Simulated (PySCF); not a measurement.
```xyz
11

O    -4.6045    0.1999   -0.1251
C    -3.6766   -0.5578   -0.0091
C    -2.3033   -0.1953   -0.0071
C    -1.1286    0.1160   -0.0059
C     0.1795    0.4553   -0.0029
C     1.3549    0.7634   -0.0021
Si    3.1226    1.2954   -0.0075
F     4.0091   -0.0332    0.1728
H    -3.8224   -1.6517    0.1123
H     3.4761    1.8360   -1.3096
H     3.3987    2.1185    1.1582
```

Geometry: GFN2-xTB.

Level of theory: CAM-B3LYP/def2-SVPD, SCF density, gas phase in PySCF.

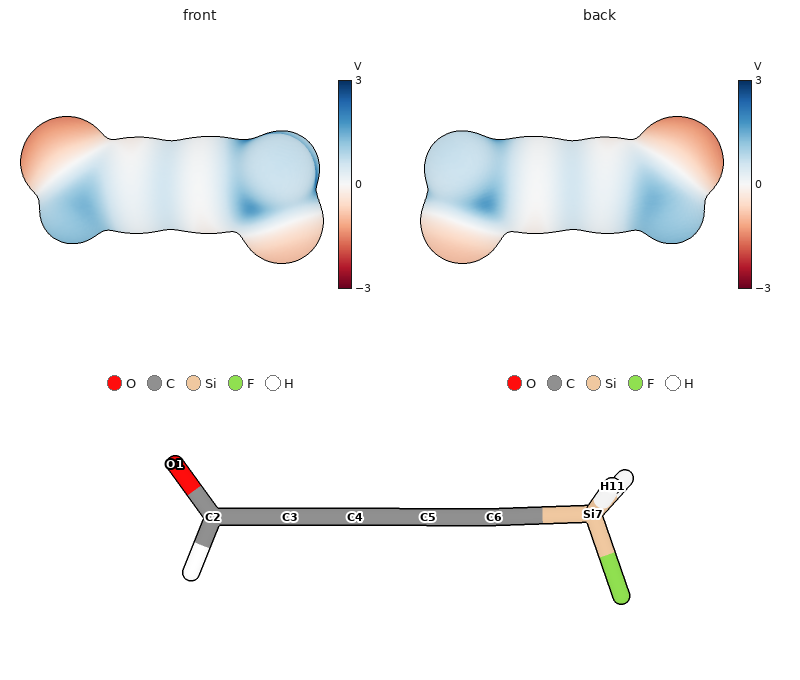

C5H3FOSi. The molecular electrostatic potential painted on the density surface at 0.002 e/bohr³, seen from the front and from behind; red is negative and blue positive. The bare structure is drawn below in the same view.

Q: Which sites attract a positive test charge, and which a negative one?

A: A positive charge is drawn to the negative regions and a negative charge to the positive ones. The most negative region (about −1.4 V, or −32 kcal/mol for a unit charge) lies over O1, the most positive (about +2.2 V, or +51 kcal/mol for a unit charge) over Si7. O1 is a likely acceptor of a hydrogen bond.

Q: How polar is the molecule by this calculation?

A: Its dipole moment is 1.96 D.

Time and hardware: the TDDFT CAM-B3LYP/def2-SVPD run behind this (11 atoms in its input) took 48 s on one thread of Arm Neoverse V1, with a peak memory of 0.87 GiB. The host was shared with other jobs.
